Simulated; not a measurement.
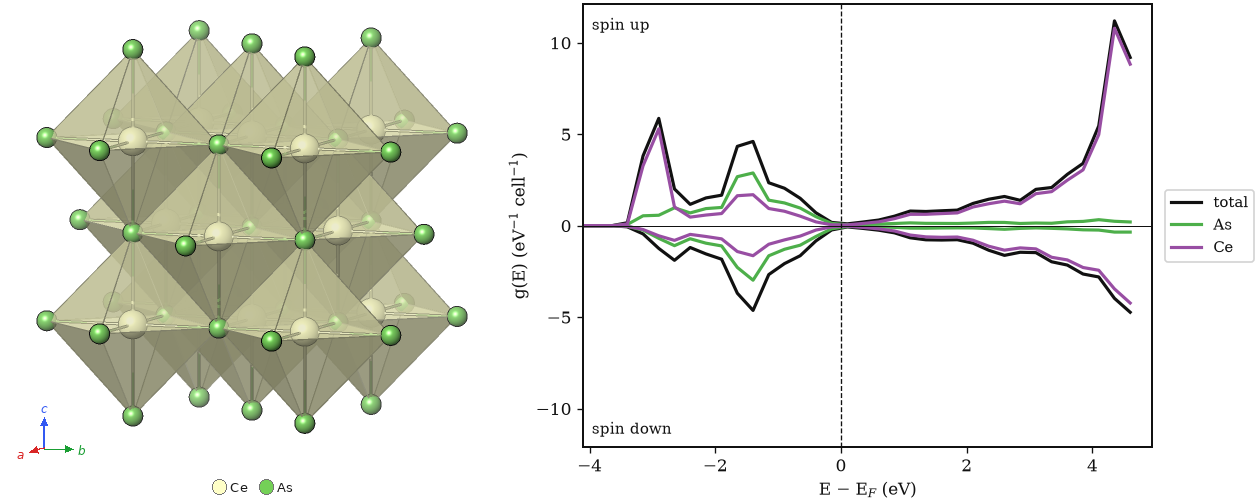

Describe the figure.

Density of states of CeAs, space group Fm-3m, 4 atoms in the cell, a structure borrowed from another compound, beside the structure. Computed with an electronic-structure code: DFT with PBE, PAW plane waves, Ueff = 7.18 eV on Ce f, spin-polarised, 6×6×6 k mesh. Energies are counted from the Fermi level. The partial curves are projected on Löwdin-orthogonalised atomic shells. Spin-down states are drawn negative.

It is a metal. The density of states at the Fermi level isn't well fixed here: it changes fast, and within 0.3 eV it runs from 0.17 to 1.1 per eV and cell. The two spin channels differ: the cell has a net moment of 2.0 μB, with spin up in the majority.

The run may have settled in a state above the lowest, so this need not be the ground state. The structure was built from a prototype or by substitution, so it need not be a known phase. The cell is at 5 GPa in this functional.

The run behind this (4 atoms in its input) took 1.7 min of wall time on 2 threads (processor not recorded). The program was a development build.
